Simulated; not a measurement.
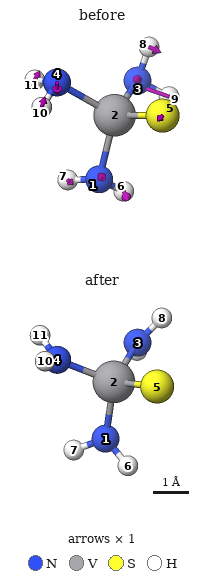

The structure of VN$_{3}$H$_{6}$S (coarse preliminary run) before (top) and after (bottom) a relaxation, at one scale. The purple arrows give the displacements, at their true length.

Style: ball-and-stick. Shown at a tilt.

The start comes from a force field.

Computed with RKS PBE-D4/def2-SVP. Settings: force threshold 0.03 eV/Å; at most 200 steps.

What changed between the two?

Answer. The energy falls by 184.9 kJ/mol in 10 geometry steps. The largest force component goes from 2.9 to 0.0075 eV/Å. H9 moves most after the best rigid fit: 1.04 Å. Largest moves by element: H 1.04 Å, N 0.49 Å, S 0.26 Å, V 0.08 Å. Among the contacts that change: V2–N4 2.079 → 1.837 Å, V2–N3 2.043 → 1.837 Å, N1–V2 1.986 → 1.837 Å, N3–H8 1.107 → 1.025 Å. Among the angles between lasting bonds that change: V2–N4–H11 101.3° → 122.0°, V2–N4–H10 104.1° → 123.9°, V2–N1–H6 109.6° → 123.9°. Cost: 24 s on 4 threads of Arm Neoverse V1, on a shared host.
